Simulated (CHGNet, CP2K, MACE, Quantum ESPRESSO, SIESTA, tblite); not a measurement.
# WS2 on Bi(0001) (51 atoms): one interaction energy, many methods

How much energy holds the two parts of WS2 on Bi(0001) (51 atoms) together at one geometry, and how far do cheaper bases, tight binding and learned potentials lie from plane waves?

The results are calculated values.

### 1. The cell

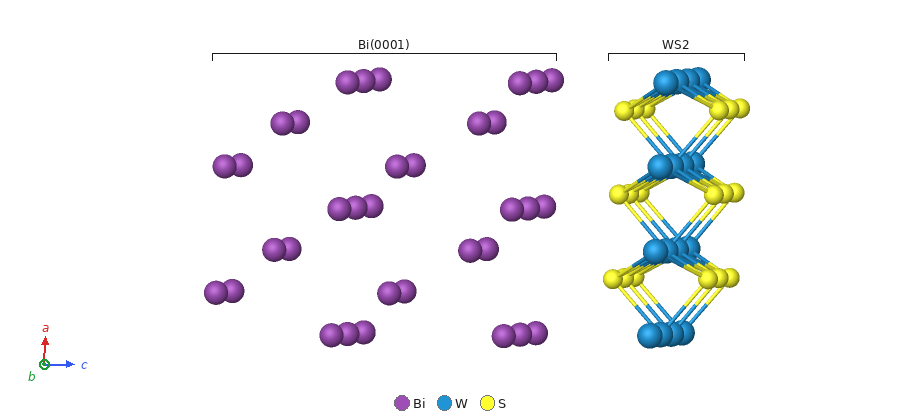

The cell (bismuth purple, tungsten blue, sulfur yellow). Bonds to atoms that aren't drawn are left out. Some periodic images of atoms are drawn too.

The cell holds 51 atoms (24 Bi, 9 W and 18 S), with edges of 9.54, 9.54 and 31.17 Å. Recipe: 1 layer(s) of WS2 at its own lattice constant on a slab of Bi(0001) strained in the plane by up to 4.1 % to a common cell of 79 Å^2; gaps of 3.25 Å as starting values, 15 Å of vacuum, lowest layers held; not relaxed, displaced by a Gaussian of 0.01 Å. Lattice constants are starting values near those of PBE. Regions: Bi(0001), 24 atoms; WS2, 27 atoms.

### 2. The reference input

Quantum ESPRESSO 7.5: Kohn-Sham DFT, PBE+D3(BJ), SSSP efficiency 1.3.0 pseudopotentials, plane waves. Its input, pw.in, for the unchanged cell:

```
&control
  calculation = 'scf'
  pseudo_dir = './pseudo'
  outdir = './tmp'
  disk_io = 'none'
  tprnfor = .true.
/
&system
  ibrav = 0
  nat = 51
  ntyp = 3
  ecutwfc = 45
  ecutrho = 360
  nosym = .true.
  occupations = 'smearing'
  smearing = 'fd'
  degauss = 0.003675
  vdw_corr = 'dft-d3'
  dftd3_version = 4
  dftd3_threebody = .false.
/
&electrons
  conv_thr = 2.5e-07
  electron_maxstep = 100
  mixing_beta = 0.2
  mixing_mode = 'local-TF'
  diagonalization = 'david'
/
ATOMIC_SPECIES
Bi 208.980 Bi.upf
W 183.840 W.upf
S 32.060 S.upf
CELL_PARAMETERS angstrom
9.54000 0.00000 0.00000
-4.77000 8.26188 0.00000
0.00000 0.00000 31.16627
ATOMIC_POSITIONS crystal
Bi 0.16800 0.33259 0.24048
Bi 0.33273 0.16771 0.29262
Bi 0.00137 0.99908 0.37123
Bi 0.16729 0.33510 0.42318
[... 45 atom lines left out ...]
S 0.88968 0.77806 0.75957
S 0.88709 0.77483 0.65894
K_POINTS gamma
```

```console
$ OMP_NUM_THREADS=1 mpirun -np 4 pw.x -in pw.in > output.txt
```

Wall time 27 min (4 MPI ranks of Arm Neoverse V2, shared host); peak memory 7.3 GiB.

It converged with an r.m.s. force component of 0.43 eV/Å.

### 3. The levels

The levels share the cells and solve them as single points, though not every level runs every cell. CPU time is summed over a level's finished runs, on a host shared with the other runs, so it is rough; the force column is the median over cells of the r.m.s. difference of force components from the reference.

| level | basis or training data | k-points | runs finished | CPU time | peak memory (GiB) | force difference (meV/Å) |
| --- | --- | --- | --- | --- | --- | --- |
| QE, PBE+D3(BJ) | plane waves, SSSP efficiency, 45/360 Ry | Γ | 5 of 5 | 5.7 h | 7.4 | reference |
| CP2K double zeta, PBE+D3(BJ) | DZVP-MOLOPT-SR, GTH-PBE potentials, 600 Ry | Γ | 3 of 3 | - | - | 44 |
| CP2K double zeta, PBE+D4 | DZVP-MOLOPT-SR, GTH-PBE potentials, 600 Ry | Γ | 2 of 2 | - | - | 34 |
| tblite GFN1-xTB | tight binding with its own dispersion term | Γ | 7 of 7 | - | - | 98 |
| CHGNet r2SCAN | trained on r2SCAN plane-wave data | - | 7 of 7 | - | - | 263 |
| MACE MPA-0 medium | trained on PBE(+U) plane-wave data | - | 7 of 7 | - | - | 215 |

The reference's own r.m.s. force component runs from 188 to 598 meV/Å over these cells.

### 4. Interaction energy

Whole cell less its two parts, each frozen at its place in the whole and solved in the same cell at the same level, so that each level's energy zero cancels. The face is 78.82 Å²; the nearest atoms of the two parts stand 3.38 Å apart.

| level | interaction (eV) | per area (meV/Å²) | with counterpoise (meV/Å²) | pairwise dispersion term (meV/Å²) | the rest (meV/Å²) | net force on the upper part, outwards (eV/Å) |
| --- | --- | --- | --- | --- | --- | --- |
| QE, PBE+D3(BJ) | -2.035 | -25.8 | - | -24.0 | -1.8 | -0.94 |
| CP2K double zeta, PBE+D3(BJ) | -2.180 | -27.7 | - | -23.7 | -4.0 | -0.87 |
| tblite GFN1-xTB | -2.585 | -32.8 | - | - | - | -1.18 |
| CHGNet r2SCAN | -0.887 | -11.2 | - | - | - | -0.40 |
| MACE MPA-0 medium | 0.214 | 2.7 | - | - | - | 0.33 |

The rest is the uncorrected interaction less the dispersion term. Worked for the reference: -85920.0829 eV for the whole, less -60499.1360 and -25418.9121 eV for the parts, leaves -2.0348 eV; over 78.82 Å² that is -25.8 meV/Å², or -0.41 J/m².

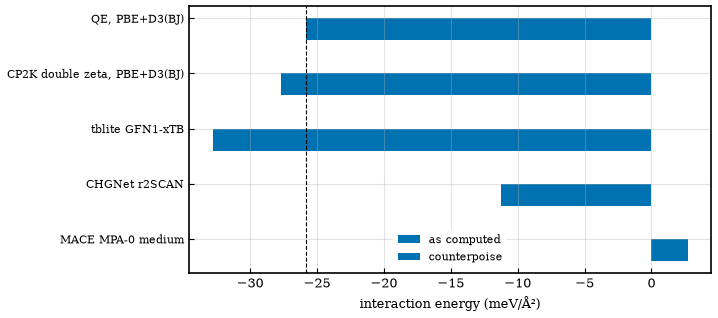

Interaction energy per area by level; the dashed line is the plane-wave reference.

### 5. Moving the upper part

The upper part is moved rigidly along the normal; energies are in meV/Å², less that of the unmoved cell at the same level, with no counterpoise.

| level | -0.3 Å | +0.4 Å | +1.2 Å | +3 Å |
| --- | --- | --- | --- | --- |
| QE, PBE+D3(BJ) | -2.50 | 5.06 | - | - |
| tblite GFN1-xTB | -4.26 | 5.43 | 13.31 | 22.65 |
| CHGNet r2SCAN | -1.14 | 2.22 | 6.53 | 11.25 |
| MACE MPA-0 medium | 1.88 | -1.72 | -4.89 | -2.71 |

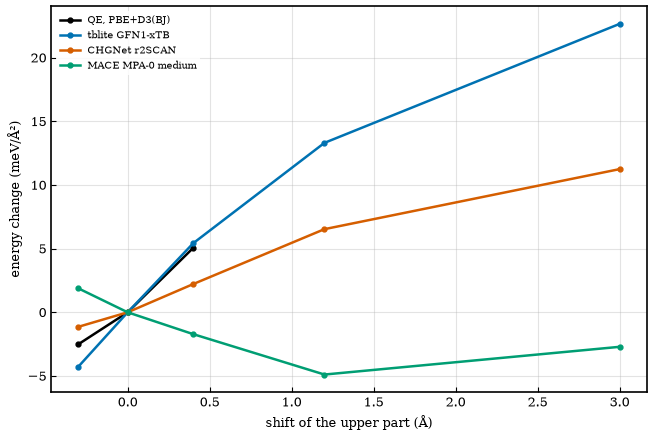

Energy against the shift of the upper part.

### 6. Outcome

With plane waves (PBE+D3(BJ)) the parts bind by 25.8 meV/Å² at this geometry: the dispersion term gives -24.0 and the rest -1.8 meV/Å². The reference's net force on the upper part is 0.94 eV/Å towards the lower one, so its minimum lies at another spacing. CP2K double zeta, PBE+D3(BJ) gives -27.7 meV/Å², 1.8 more bound than the reference, with no counterpoise value.

CP2K double zeta, PBE+D3(BJ) shares the reference's dispersion term within 1 meV/Å², so agreement with it tests only the rest. The net force on the upper part has the other sign in MACE MPA-0 medium. The learned potentials give -11.2 (CHGNet r2SCAN) and 2.7 (MACE MPA-0 medium) meV/Å². They carry no dispersion term, so the fair yardstick is the reference without it, -1.8 meV/Å² (a potential trained on r2SCAN data answers to another functional). tblite GFN1-xTB gives -32.8 meV/Å², 1.3 times the reference. Among the positions run, the reference is lowest at -0.3 Å, an end of the range.

Caveats: The parts are frozen, so their deformation isn't counted. Without counterpoise, atom-centred bases tend to overbind, since each part borrows the other's functions; counterpoise can overcorrect a small basis. The parts also feel their periodic images across the vacuum, and no dipole correction is made. No level relaxed the geometry, so these aren't equilibrium binding energies. The reference samples only Γ, in a cell whose shortest periodic width is 8 Å. Spin–orbit coupling is left out, which matters for the levels of the heavy elements. The reference isn't exact: its cutoffs and mesh weren't converged further here. The learned potentials mimic data converged in k, so the sampling error of the reference's coarse mesh counts against them here, while programs on the same mesh share it. CP2K warns in some runs that its smearing reaches the highest orbitals computed, so too few empty orbitals were added. The reference has no spin polarisation, so local moments can't form. Where levels are smeared, the DFT runs use Fermi–Dirac occupations at 580 K (0.05 eV), and energies are free energies.

[Logs are printed without paths, hosts, clocks, repeated set-up lines and the standing remarks that a program may print on its own settings, such as how far it seeks lower states.]

[Hosts, paths, dates, database ids (printed as entryN), source tags and the programs' standing remarks are cut or masked in the printed files.]
